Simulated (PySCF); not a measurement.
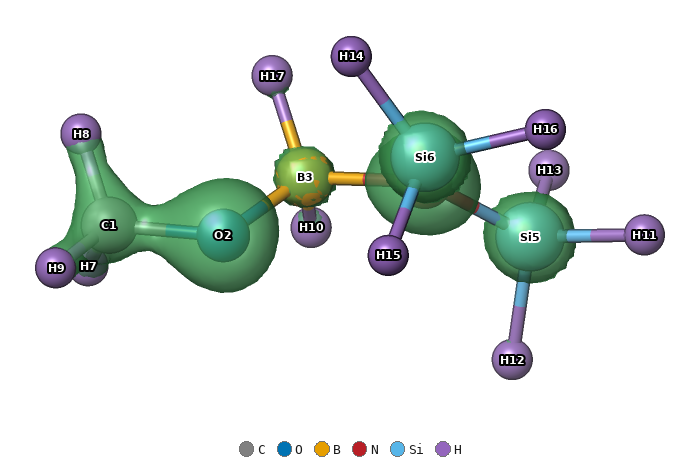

Figure 1: CH$_{11}$BNOSi$_{2}$ (SMILES CO[BH2-]N([SiH3])[SiH3]) (charge −1). Isosurface of the electron density at 1.5 e/Å³ (green), seen from one side.

Geometry: PBE0-D3(BJ)/ma-def2-SVP.

Method: PySCF, DFT single point, gas phase, functional wB97X.

```xyz
17

C     2.6765   -0.6621    0.0461
O     1.4573   -0.0721   -0.1737
B     0.2806   -0.8393    0.2850
N    -0.9480    0.1162    0.1734
Si   -2.2470   -0.5498   -0.7123
Si   -0.6718    1.7392    0.6514
H     2.7948   -1.6209   -0.5103
H     2.8487   -0.9009    1.1205
H     3.4901    0.0127   -0.2848
H     0.0719   -1.8557   -0.4330
H    -3.4122    0.4128   -0.7469
H    -1.9427   -0.8688   -2.1530
H    -2.7970   -1.8221   -0.1246
H     0.0847    1.8241    1.9455
H     0.0541    2.6258   -0.3254
H    -1.9923    2.4403    0.8774
H     0.4606   -1.2209    1.4701
```

How is the density connected at this value?

Answer. At this value the surface falls into 13 separate pieces. It bridges the sampled C–O (1.37 Å) contacts, where the density stays above the isovalue. It is pinched off along the sampled B–O (1.48 Å), B–N (1.56 Å) and Si–N (1.71 Å) contacts. On the grid the lowest density along these lines, outside the cores, is 1.9 e/Å³ (C–O, 1.37 Å), 1 e/Å³ (B–O, 1.48 Å), 0.96 e/Å³ (B–N, 1.56 Å) and 0.93 e/Å³ (Si–N, 1.71 Å).

Run time: the PySCF run behind this (17 atoms in its input) needed 8.2 s (wall time) on one thread of AMD EPYC 9R45, with a peak memory of 0.93 GiB. The host was shared with other jobs.
